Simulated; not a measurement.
Geometry relaxation, with input and output: CH8OSi3 (part 2 of 2)

CH8OSi3; RHF/STO-3G. It belongs to a series of runs on one base structure; here: start relaxed.

Geometry of the input (Å):
```
Si -2.0853  0.2839  -0.3965
Si -0.1525  -0.7093  -0.7656
O  0.4217  -1.5367  0.5449
C  1.2409  -0.4370  1.2345
Si 1.5779  0.5658  -0.3386
H  -2.4112  1.3193  -1.4988
H  -2.0857  1.0869  0.8772
H  -3.2243  -0.6213  -0.3684
H  -0.0549  -1.5210  -1.9554
H  2.0581  -0.8215  1.7799
H  0.5227  0.0653  1.9945
H  2.9038  0.2264  -0.9254
H  1.3093  2.0646  -0.1675
```

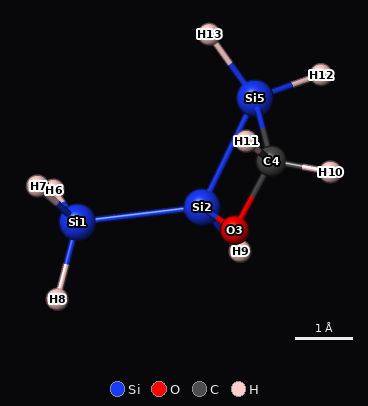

Fig. 1: The geometry at step 9 of the log (ball-and-stick view, seen at a tilt; atoms are numbered from 1 in the order of the input).

Trajectory as extended XYZ, continued:
```
13
Properties=species:S:1:pos:R:3:forces:R:3 step=4 energy=-26469.80927
Si   -2.2162    0.3085   -0.5031   -0.0313   0.0874  -0.0177
Si   -0.1749   -0.6193   -0.7457   -0.1963  -0.0362  -0.0340
O     0.2853   -1.3909    0.7383    0.2144   0.0998  -0.0381
C     1.2975   -0.4696    1.2498   -0.0008  -0.0623   0.2441
Si    1.6064    0.6147   -0.2723   -0.0002   0.0676   0.0046
H    -2.4896    1.2176   -1.5617   -0.0078   0.0185  -0.0745
H    -2.2663    1.0528    0.7123   -0.0019  -0.0608  -0.0618
H    -3.2648   -0.6549   -0.4769    0.0610  -0.0255  -0.0085
H    -0.1315   -1.5295   -1.8514   -0.0330   0.0209   0.1467
H     2.1635   -1.0305    1.6239   -0.2081   0.1070  -0.0016
H     0.8875    0.1030    2.0967    0.2119  -0.2009  -0.1500
H     2.8414    0.3441   -0.9284   -0.0277   0.0066  -0.0358
H     1.4821    2.0196   -0.0668    0.0199  -0.0222   0.0265
13
Properties=species:S:1:pos:R:3:forces:R:3 step=5 energy=-26469.82831
Si   -2.2486    0.3202   -0.5435   -0.0574   0.1248   0.0671
Si   -0.1970   -0.5979   -0.7037    0.0055  -0.0355   0.0927
O     0.2748   -1.3647    0.7873    0.1010   0.2207  -0.1221
C     1.3412   -0.4834    1.2625    0.0218  -0.0724   0.2614
Si    1.6062    0.6183   -0.2551   -0.0268   0.0917  -0.0239
H    -2.5259    1.2152   -1.6203    0.0953  -0.0993   0.0349
H    -2.3291    1.0726    0.6653   -0.0677  -0.0413  -0.0770
H    -3.2730   -0.6695   -0.5276    0.0357   0.0145   0.0058
H    -0.1508   -1.5207   -1.7934    0.0221  -0.0618   0.0527
H     2.2136   -1.0765    1.5723   -0.2734   0.1212  -0.0330
H     1.0040    0.0776    2.1503    0.1512  -0.2336  -0.2636
H     2.8210    0.3526   -0.9530   -0.0601   0.0401  -0.0071
H     1.4841    2.0215   -0.0263    0.0528  -0.0690   0.0122
13
Properties=species:S:1:pos:R:3:forces:R:3 step=6 energy=-26469.85339
Si   -2.2813    0.3342   -0.5724   -0.0275  -0.0404   0.0118
Si   -0.2222   -0.5761   -0.6424   -0.0076   0.1340  -0.0055
O     0.2507   -1.3091    0.8495   -0.0519  -0.0715   0.1272
C     1.3955   -0.5085    1.2618   -0.0347  -0.0758  -0.0167
Si    1.5931    0.6392   -0.2339    0.0023  -0.0125   0.0068
H    -2.4936    1.1591   -1.7132   -0.0012  -0.0062  -0.0090
H    -2.4456    1.1457    0.5857    0.0120  -0.0038  -0.0189
H    -3.2918   -0.6685   -0.5594   -0.0049   0.0141  -0.0115
H    -0.1512   -1.5444   -1.6876   -0.0047  -0.0179  -0.0857
H     2.2456   -1.1629    1.4690    0.0611   0.0186   0.0020
H     1.1678    0.0111    2.1971    0.0464   0.0418   0.0081
H     2.7706    0.4181   -1.0040    0.0164   0.0085   0.0097
H     1.4828    2.0275    0.0647   -0.0056   0.0109  -0.0184
13
Properties=species:S:1:pos:R:3:forces:R:3 step=7 energy=-26469.85814
Si   -2.3052    0.3319   -0.5890    0.0119   0.0187  -0.0003
Si   -0.2340   -0.5524   -0.6133    0.0190   0.0075   0.0063
O     0.2212   -1.2705    0.8982   -0.0112   0.0195  -0.0475
C     1.4174   -0.5226    1.2649   -0.0207   0.0213   0.0217
Si    1.5969    0.6429   -0.2186   -0.0128   0.0060  -0.0384
H    -2.5074    1.1276   -1.7523   -0.0032  -0.0032  -0.0038
H    -2.4950    1.1687    0.5465   -0.0036  -0.0039  -0.0071
H    -3.3055   -0.6806   -0.5723    0.0045  -0.0023   0.0032
H    -0.1449   -1.5182   -1.6627   -0.0062  -0.0395   0.0119
H     2.2563   -1.2084    1.4106    0.0185   0.0049   0.0083
H     1.2632   -0.0112    2.2195    0.0080  -0.0208   0.0269
H     2.7704    0.4265   -0.9970   -0.0225   0.0082  -0.0210
H     1.4871    2.0317    0.0800    0.0182  -0.0164   0.0398
13
Properties=species:S:1:pos:R:3:forces:R:3 step=8 energy=-26469.85979
Si   -2.3077    0.3356   -0.5989   -0.0017  -0.0070   0.0021
Si   -0.2371   -0.5502   -0.6054   -0.0128  -0.0051   0.0143
O     0.2153   -1.2599    0.9101    0.0036   0.0086  -0.0097
C     1.4254   -0.5281    1.2645   -0.0005  -0.0146  -0.0131
Si    1.5918    0.6477   -0.2137    0.0038   0.0131   0.0269
H    -2.5092    1.1092   -1.7772    0.0007  -0.0021  -0.0035
H    -2.5003    1.1924    0.5207    0.0009   0.0037  -0.0011
H    -3.3070   -0.6773   -0.5644    0.0000  -0.0002   0.0006
H    -0.1450   -1.5306   -1.6418    0.0033   0.0076   0.0002
H     2.2620   -1.2222    1.3871   -0.0115  -0.0022   0.0044
H     1.2925   -0.0295    2.2293    0.0129   0.0025  -0.0098
H     2.7545    0.4488   -1.0119    0.0088  -0.0021   0.0026
H     1.4851    2.0295    0.1162   -0.0076  -0.0022  -0.0138
13
Properties=species:S:1:pos:R:3:forces:R:3 step=9 energy=-26469.86013
Si   -2.3107    0.3359   -0.6017    0.0013   0.0018   0.0001
Si   -0.2386   -0.5458   -0.6013   -0.0021   0.0025  -0.0035
O     0.2113   -1.2544    0.9149    0.0017  -0.0028   0.0006
C     1.4288   -0.5328    1.2636   -0.0150   0.0229   0.0128
Si    1.5920    0.6500   -0.2091    0.0024  -0.0025  -0.0002
H    -2.5140    1.0944   -1.7895   -0.0018  -0.0023  -0.0005
H    -2.5035    1.2064    0.5073    0.0005   0.0014  -0.0027
H    -3.3083   -0.6781   -0.5538    0.0000  -0.0016   0.0013
H    -0.1420   -1.5253   -1.6380   -0.0010  -0.0003   0.0010
H     2.2612   -1.2329    1.3760    0.0101  -0.0115  -0.0002
H     1.3076   -0.0381    2.2322    0.0047  -0.0098  -0.0116
H     2.7544    0.4554   -1.0091   -0.0005   0.0004   0.0013
H     1.4822    2.0308    0.1234   -0.0003   0.0017   0.0016
13
Properties=species:S:1:pos:R:3:forces:R:3 step=10 energy=-26469.86031
Si   -2.3141    0.3372   -0.6065   -0.0065   0.0083  -0.0010
Si   -0.2404   -0.5402   -0.5965    0.0022   0.0030  -0.0143
O     0.2063   -1.2476    0.9210    0.0077  -0.0034   0.0088
C     1.4332   -0.5385    1.2628   -0.0058   0.0190   0.0184
Si    1.5916    0.6533   -0.2033    0.0058  -0.0078  -0.0041
H    -2.5228    1.0730   -1.8080    0.0014  -0.0082   0.0105
H    -2.5070    1.2278    0.4869    0.0021  -0.0062  -0.0095
H    -3.3081   -0.6794   -0.5376    0.0020   0.0052   0.0023
H    -0.1399   -1.5206   -1.6321   -0.0004   0.0011   0.0027
H     2.2617   -1.2461    1.3601   -0.0010  -0.0013  -0.0044
H     1.3271   -0.0513    2.2369   -0.0030  -0.0131  -0.0144
H     2.7528    0.4660   -1.0071   -0.0053   0.0003   0.0013
H     1.4802    2.0317    0.1382    0.0009   0.0030   0.0036
13
Properties=species:S:1:pos:R:3:forces:R:3 step=11 energy=-26469.86038
Si   -2.3152    0.3367   -0.6073   -0.0086   0.0213  -0.0120
Si   -0.2400   -0.5369   -0.5969   -0.0036  -0.0078  -0.0032
O     0.2046   -1.2463    0.9202    0.0035  -0.0060   0.0069
C     1.4336   -0.5414    1.2621    0.0007   0.0065   0.0029
Si    1.5919    0.6555   -0.1998    0.0010  -0.0033  -0.0021
H    -2.5279    1.0565   -1.8181   -0.0043  -0.0087   0.0168
H    -2.5037    1.2423    0.4748    0.0028  -0.0101  -0.0124
H    -3.3097   -0.6784   -0.5210    0.0120   0.0060   0.0020
H    -0.1371   -1.5163   -1.6333   -0.0009   0.0017  -0.0005
H     2.2605   -1.2515    1.3538    0.0051  -0.0015  -0.0037
H     1.3313   -0.0591    2.2385   -0.0053  -0.0004   0.0010
H     2.7527    0.4718   -1.0049   -0.0041  -0.0001   0.0023
H     1.4796    2.0325    0.1469    0.0017   0.0025   0.0020
13
Properties=species:S:1:pos:R:3:forces:R:3 step=12 energy=-26469.86046
Si   -2.3150    0.3384   -0.6099   -0.0271   0.0106   0.0007
Si   -0.2395   -0.5345   -0.5979    0.0087   0.0035  -0.0112
O     0.2039   -1.2480    0.9177   -0.0118  -0.0067   0.0023
C     1.4334   -0.5452    1.2617    0.0112  -0.0069  -0.0152
Si    1.5915    0.6576   -0.1953   -0.0062   0.0009  -0.0015
H    -2.5413    1.0375   -1.8307    0.0072  -0.0154   0.0234
H    -2.4959    1.2616    0.4589    0.0021  -0.0148  -0.0188
H    -3.3062   -0.6779   -0.4970    0.0164   0.0191  -0.0006
H    -0.1334   -1.5104   -1.6372   -0.0041  -0.0014  -0.0010
H     2.2599   -1.2563    1.3483    0.0079  -0.0010  -0.0001
H     1.3325   -0.0685    2.2405   -0.0063   0.0122   0.0176
H     2.7526    0.4779   -1.0008   -0.0009   0.0001   0.0028
H     1.4778    2.0332    0.1566    0.0030  -0.0002   0.0015
13
Properties=species:S:1:pos:R:3:forces:R:3 step=13 energy=-26469.86053
Si   -2.3140    0.3385   -0.6089   -0.0209   0.0040  -0.0024
Si   -0.2385   -0.5347   -0.6005    0.0002   0.0025   0.0006
O     0.2050   -1.2509    0.9140   -0.0096  -0.0049  -0.0028
C     1.4321   -0.5456    1.2612    0.0077  -0.0066  -0.0154
Si    1.5913    0.6581   -0.1948    0.0002   0.0006   0.0016
H    -2.5433    1.0319   -1.8319    0.0033  -0.0098   0.0161
H    -2.4920    1.2663    0.4561    0.0031  -0.0100  -0.0125
H    -3.3049   -0.6771   -0.4886    0.0133   0.0155  -0.0008
H    -0.1345   -1.5091   -1.6413    0.0007   0.0000  -0.0022
H     2.2600   -1.2550    1.3496    0.0062  -0.0011   0.0023
H     1.3275   -0.0694    2.2399   -0.0033   0.0108   0.0168
H     2.7539    0.4787   -0.9981   -0.0003   0.0000  -0.0010
H     1.4779    2.0336    0.1581   -0.0006  -0.0011  -0.0003
13
Properties=species:S:1:pos:R:3:forces:R:3 step=14 energy=-26469.86060
Si   -2.3124    0.3383   -0.6072   -0.0016  -0.0030   0.0008
Si   -0.2368   -0.5351   -0.6051   -0.0005  -0.0036   0.0052
O     0.2078   -1.2584    0.9060   -0.0020   0.0018  -0.0067
C     1.4296   -0.5470    1.2609    0.0033  -0.0087  -0.0110
Si    1.5911    0.6584   -0.1933   -0.0064   0.0091   0.0050
H    -2.5490    1.0201   -1.8345   -0.0016   0.0008  -0.0011
H    -2.4809    1.2763    0.4496   -0.0012   0.0013   0.0000
H    -3.3041   -0.6737   -0.4699    0.0076   0.0033  -0.0003
H    -0.1332   -1.5039   -1.6512    0.0005  -0.0020   0.0005
H     2.2608   -1.2520    1.3540   -0.0034  -0.0002   0.0064
H     1.3161   -0.0712    2.2392    0.0027   0.0042   0.0045
H     2.7556    0.4801   -0.9939    0.0020  -0.0007  -0.0032
H     1.4760    2.0336    0.1602    0.0008  -0.0023  -0.0003
```

The run behind this (13 atoms in its input) took 16 s (wall time) on one thread (processor not recorded). The command was `dft run input.yaml --threads 1 --pin off --max-ram 2048MiB --backend cpu --events-out ev --progress --plain --runs-dir out`. The program was a development build.
